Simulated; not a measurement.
# Os/BeO/Rh: predicting the conductance of a thicker barrier

Set-up. Plane waves with PAW datasets, PBE. Interfaces are relaxed in a short slab (with D3(BJ) where the barrier is layered), set between ideal electrode layers that go on as semi-infinite leads, and the zero-bias conductance G at 300 K comes from T(E) on a typed mesh. The error is the largest of the program's estimates from energy step, mesh, the leads' potential steps and neutrality; its separate bound for narrow resonances between the energies solved isn't counted and can be far larger. The lower electrode is Os (hcp 0001), the upper Rh (fcc 111) and the barrier BeO (wurtzite 0001), on a net of side 2.75 Å; d is the distance between the electrodes' last planes.

What is known so far:

```tsv
planes in the barrier	d (Å)	G (S/m²)	error (%)	lead step (meV)
4	7.29	5.28e12	94	51
8	11.68	4.63e10	89	51
```

Q: A further run has 12 planes, d = 16.07 Å. Fit G ∝ exp(−βd) to the rows shown and predict its conductance.

**Worked fit.** Through two points, β = ln(5.28e12 / 4.63e10) / (11.68 − 7.29) = 4.74 / 4.39 = 1.079 Å⁻¹. From the last point shown, G = 4.63e10 × exp(−1.079 × 4.39) = 4.06e8 S/m².

**The withheld run.** The run gave 1.63e8 S/m², with an error estimate of 66 % and a lead step of 51 meV. The prediction is 2.48 times that, too high by a factor of 2.5. Step by step the slopes are 1.08 and 1.29 Å⁻¹, rising with thickness. How much of this is a real bend and how much error of the rows wasn't traced.

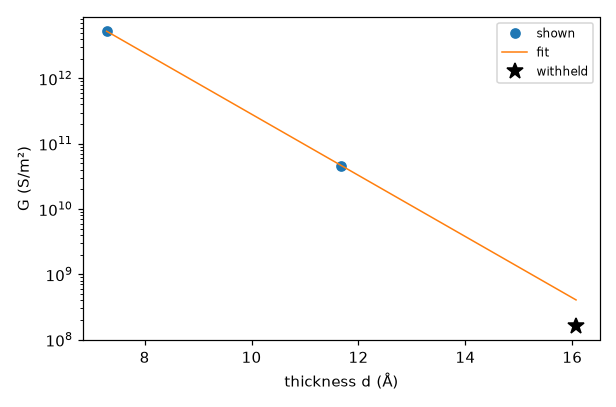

Fit and withheld run.

Caveats: The interfaces are ideal, one cell wide, strained to a common net and relaxed from one registry with their symmetry kept. PBE's gaps are too small, so true decay constants are likely larger where the Fermi level lies deep in a gap. No spin-orbit coupling, phonons, disorder or image charges enter. The rows shown are chosen by tests on error estimates (under 100 to 120 %), lead steps (under 150 meV, though the program warns over 25), intact interfaces and, for fits, a steady trend in the rows shown; the data set holds 414 series of this kind, and not all pass.

Measured cost of this study's runs, whether or not they are used above (PBE, cutoff 420 eV), all on 4 threads of Arm Neoverse V2, shared host:

| run | formula | atoms | k-mesh | wall time |
| --- | --- | --- | --- | --- |
| cell relaxation | Os | 2 | 18×18×7 | 3.3 s |
| cell relaxation | Rh | 3 | 18×18×5 | 6.9 s |
| relaxation of atoms | BeOsRhO | 16 | 12×12×1 | 50 s |
| SCF and transmission | Be2Os11Rh8O2 | 23 | 12×12×1 | 2 min |
| SCF and transmission | Be4Os11Rh8O4 | 27 | 12×12×1 | 2.3 min |
| SCF and transmission | Be6Os11Rh8O6 | 31 | 12×12×1 | 2.6 min |

[Logs are printed without paths, hosts, clocks, repeated set-up lines and the standing remarks that a program may print on its own settings, such as how far it seeks lower states.]
